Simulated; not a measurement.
# Transmission past a defect: (4,0) C nanotube, Mn in place of one C, part 2 of 4

Wanted: the relaxed defect and the transmission past it, beside the channels of the perfect wire.

DFT PBE, plane waves, PAW; relaxation of a wire's period (the session's first sound run).

So far. Step 2 (The relaxed wire): The cell's length comes to 4.216 Å with spin left out.

### 3. The wire at its relaxed period

This step: DFT PBE, plane waves, PAW; channels and complex bands of a perfect wire.

At the relaxed period the Bloch states of the perfect wire are found at each energy: those that move forward count the open channels, and those that decay describe how a disturbance dies away inside the wire itself. An energy step of 0.035 eV is under the 0.039 eV that the program asks for its thermal average at 300 K.

input.yaml

```yaml
crystal:
  lattice:
    - [9.932, 0.0, 0.0]
    - [0.0, 9.932, 0.0]
    - [0.0, 0.0, 4.2163409652]
  atoms:
    - { symbol: C, position: [0.330192767, 0.499977252, 0.002066979] }
    - { symbol: C, position: [0.499977252, 0.669761737, 0.002066979] }
    - { symbol: C, position: [0.499977252, 0.330192767, 0.002066979] }
    - { symbol: C, position: [0.669761737, 0.499977252, 0.002066979] }
    - { symbol: C, position: [0.330192767, 0.499977252, 0.331266355] }
    - { symbol: C, position: [0.499977252, 0.669761737, 0.331266355] }
    - { symbol: C, position: [0.499977252, 0.330192767, 0.331266355] }
    - { symbol: C, position: [0.669761737, 0.499977252, 0.331266355] }
    - { symbol: C, position: [0.379906113, 0.62004839, 0.502107722] }
    - { symbol: C, position: [0.379906113, 0.379906113, 0.502107722] }
    - { symbol: C, position: [0.62004839, 0.62004839, 0.502107722] }
    - { symbol: C, position: [0.62004839, 0.379906113, 0.502107722] }
    - { symbol: C, position: [0.379906113, 0.62004839, 0.831225611] }
    - { symbol: C, position: [0.379906113, 0.379906113, 0.831225611] }
    - { symbol: C, position: [0.62004839, 0.62004839, 0.831225611] }
    - { symbol: C, position: [0.62004839, 0.379906113, 0.831225611] }
kpoints:
  mp_grid: { grid: [1, 1, 19] }
scf:
  occupations: { method: fermi_dirac, width: 0.05 }
hamiltonian:
  xc: pbe
output:
  transmission:
    e_range: [-1.5, 1.5]
    de: 0.035
    kmesh: [1, 1]
    reduced_basis: true
    leads: [[0, 0]]
```

Started as:

```bash
$ dft run input.yaml --threads 16 --pin off --max-ram 61440MiB --backend cuda --events-out ev --progress --plain --runs-dir out --max-vram 78GiB
```

Numbers of over 12 decimals in the logs are rounded to 6 here.

The log of the run:

```text
[...]
GPU FFT provider: cuFFT
GPU libraries: cuBLAS 13.8.1, cuFFT 12.4.0, cuSOLVER 12.3.2
[...]
Crystal: 16 atoms, lattice volume = 415.919 Å³
Basis set: ecut = 420 eV, 8123 PW (Γ)
Bands: 48, of which v1, the nominal top of the filled ones, is band 32 counted from 1 (31 counted from 0)
Symmetry: 16 space group operations
[...]
k-points: 10 of 19
[...]
GPU buffer pool allocated for 155520 grid points (all kernels)
[...]
SCF iter   1: F=—  HF=-4003.157338 eV  |F-HF|=—  |Δ(HF+E_count)|=         —  Δρ=6.95e-3  dr2=1.48e-1  ethr=1.77e-3  ⟨swp⟩=10.8  Hψ=3007  notcnv=0  defer=63
[...]
SCF iter   7: F=-4003.135718 eV  HF=-4003.135718 eV  |F-HF|=3.21e-9  |Δ(HF+E_count)|=   6.74e-8  Δρ=1.30e-6  dr2=7.07e-9  ethr=1.56e-10  ⟨swp⟩=18.9  Hψ=2855  notcnv=0
SCF 1 converged in 7 iterations: F = -4003.135718 eV  dr2 = 7.07e-9
[...]
transmission: 6 of 6 steps passed
SCF converged after 7 iterations
Free energy (F): -4003.135718 eV
[...]
Internal energy: -4003.113467 eV  (E = F + TS)
E sigma→0 (E₀):  -4003.124592 eV
Entropy (-TS):   -0.022251 eV (-1.391 meV/atom)
Fermi energy:    -1.685268 eV
[...]
--- Band table (eV; the first three rows and the last of 10) ---
  k-point 0: bands = [... 28 lower, -2.8616, -2.4062, -2.3899, -1.0474, -1.0474, -0.7565, -0.7565, 2.7774, ... 12 higher]
  k-point 1: bands = [... 28 lower, -2.6400, -2.3966, -2.3804, -1.3170, -1.3170, -0.4994, -0.4994, 2.7333, ... 12 higher]
  k-point 2: bands = [... 28 lower, -2.3684, -2.3527, -2.3075, -1.7018, -1.7018, -0.1501, -0.1501, 2.6047, ... 12 higher]
  k-point 9: bands = [... 28 lower, -4.2284, -4.2284, -1.9931, -1.9847, -0.0065, 0.3529, 1.8447, 1.8942, ... 12 higher]
--- Transmission ---
  basis      : 869 plane waves across, 6 finite elements along
  points     : 1, standing for a mesh of 1 x 1
  on the GPU : 1 of these points
  filling    : by the input's occupations and mesh, since the crystals that have channels conduct as metals do. If one of these is a semiconductor, that mesh has misplaced its level
  energies   : 86 from -1.500000 to 1.475000 eV about the Fermi level, 0.035000 eV apart; the leads are filled to 0.000000 eV, and channels, transmission and decay are at 0.005000 eV
  crystal 0  : C16, at the sites [0, 0], period 4.2163 Å: whole cells are its period
    offset         : up to 0.0000 Å between an atom of the period and one for which it stands
    filled         : 0.9 meV under the level at which it is neutral
    channels       : 3.000000e0 a spin
    conductance    : 2.3564e14 S/m² at 300 K; may be off by some 0.0 % by where its bands' edges are placed, 0.0 % from the distance to neutral
```

The job ended after 41 s (1 × NVIDIA GB200 with 16 threads of Arm Neoverse V2, shared host; peak memory 11 GiB).

The column dr2 measures how far the density is from self-consistency, as an energy; F and HF (Harris–Foulkes) agree once it is small.

Numbers from this step:

```
energy at zero smearing                        : -4003.1246 eV
channels of the lower lead                     : 3
conductance of the lead as this run defines it : 3.000 G₀
band gap on the path through both edges        : 0 eV
```

Open channels of the lead, one spin against energy, zero at the Fermi level:

```csv
energy (eV),"open channels of the lead, one spin"
-1.395,2
-1.185,2
-1.010,3
-0.800,3
-0.590,5
-0.415,5
-0.205,3
0.005,3
0.215,3
0.390,3
0.600,3
0.810,1
0.985,3
1.195,3
1.405,3
```

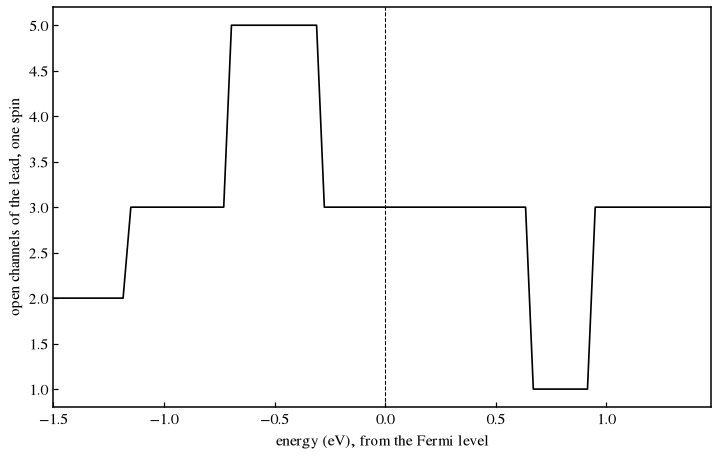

Open channels of the lead, one spin, plotted against energy.

The slowest values at each energy, most degenerate partners merged, listed up to 1.5 1/Å. Im kz of the slowest decaying states against energy, zero at the Fermi level:

```csv
energy (eV),decay 1 (Å⁻¹),decay 2 (Å⁻¹),decay 3 (Å⁻¹),decay 4 (Å⁻¹)
-1.5000,0.0344,0.161,0.287,0.412
-1.2550,0.0331,0.224,0.326,0.431
-1.0100,0.268,0.359,0.403,0.416
-0.7650,0.165,0.194,0.303,0.388
-0.4850,0.334,0.417,0.476,0.545
-0.2400,0.157,0.165,0.355,0.44
0.0050,0.322,0.373,0.460,0.496
0.2500,0.388,0.393,0.395,0.479
0.4950,0.400,0.433,0.436,0.495
0.7400,0.0285,0.410,0.458,0.462
0.9850,0.418,0.471,0.476,0.521
1.2650,0.425,0.476,0.481,0.525
```

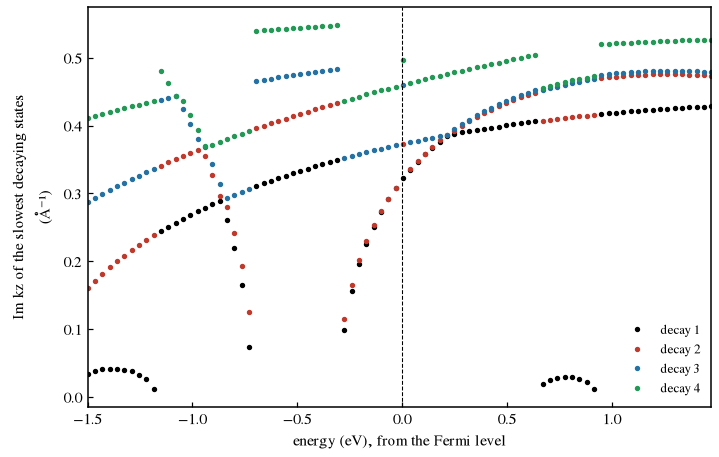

Im kz of the slowest decaying states against energy.

By hand: the program gives 2.3564 × 10^14 S/m² over the cell's cross-section of 98.64 Å² = 9.864 × 10^-19 m², so one cell conducts 2.324 × 10^-4 S. Divided by G0 = 2e²/h = 7.748 × 10^-5 S this is 3.00 G0, a resistance of 4.30 kΩ.

At the computed energy nearest the Fermi level there are 3 channels a spin, and the thermal average gives 3.00 G₀.

[end of part 2 of 4]

[Logs are printed without paths, hosts, clocks, repeated set-up lines and the standing remarks that a program may print on its own settings, such as how far it seeks lower states.]

[Hosts, paths, dates, database ids (printed as entryN), source tags and the programs' standing remarks are cut or masked in the printed files.]
